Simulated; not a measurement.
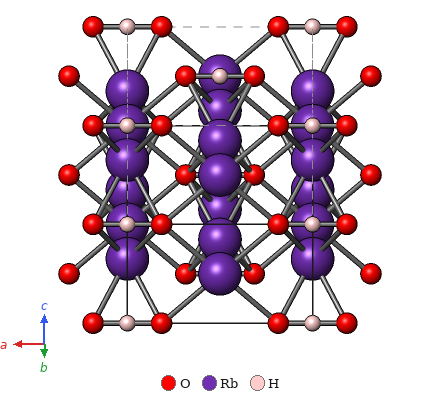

Rb3HO2 (Cmmm, No. 65): the geometry relaxed with the program, DFT, PAW plane waves, r2scan; the starting structure was generated, so it need not be a known form of this composition.

```cif
data_structure
_symmetry_space_group_name_H-M 'Cmmm'
_symmetry_Int_Tables_number 65
_cell_length_a 6.7248
_cell_length_b 10.8975
_cell_length_c 3.8000
_cell_angle_alpha 90.000
_cell_angle_beta 90.000
_cell_angle_gamma 90.000
_cell_volume 278.48
loop_
_atom_site_label
_atom_site_type_symbol
_atom_site_symmetry_multiplicity
_atom_site_Wyckoff_symbol
_atom_site_fract_x
_atom_site_fract_y
_atom_site_fract_z
_atom_site_occupancy
O1 O 4 g 0.18473 0.00000 0.00000 1
Rb1 Rb 2 c 0.50000 0.00000 0.50000 1
H1 H 2 a 0.00000 0.00000 0.00000 1
Rb2 Rb 4 j 0.50000 0.65217 0.50000 1
```

What will a HAADF-like image along [011] show? The image is simulated as a sum over atoms of Z^1.6, blurred by a 0.50 Å probe (no channelling). The display is stretched by a gamma of 0.8; percentages refer to the linear signal. Shot noise was added.

The columns repeat on a centred rectangular net of 3.59 × 6.72 Å (plane group c2mm). The brightest columns (by a small margin) hold 1 Rb + 1 H per repeat; in falling brightness follow 1 Rb (about 100 %), 1 O (about 10 %). Brightness is counted from the darkest point of the image. The shortest distance between visible columns is 1.09 Å in projection (between Rb columns). Along the beam the structure repeats every 11.54 Å (by the cell; the image doesn't show it).

| column | atoms along the beam per repeat | peak brightness |
| --- | --- | --- |
| Rb + H | 1 Rb, 1 H | 100 % |
| Rb | 1 Rb | 100 % |
| O | 1 O | 10 % |

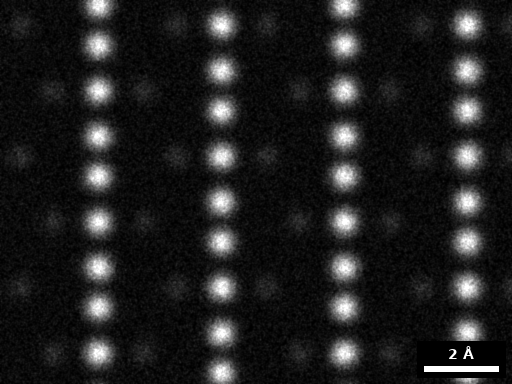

The simulated image.

The run behind this (12 atoms in its input) took 7.7 min (wall time) on 2 threads of Intel Xeon Platinum 8259CL (Skylake/Cascade Lake). The command was `dft run input.yaml --threads 2 --pin off --max-ram 3584MiB --backend cpu --events-out ev --progress --plain --runs-dir out`. The host was shared, so the time is rough. The program was a development build.
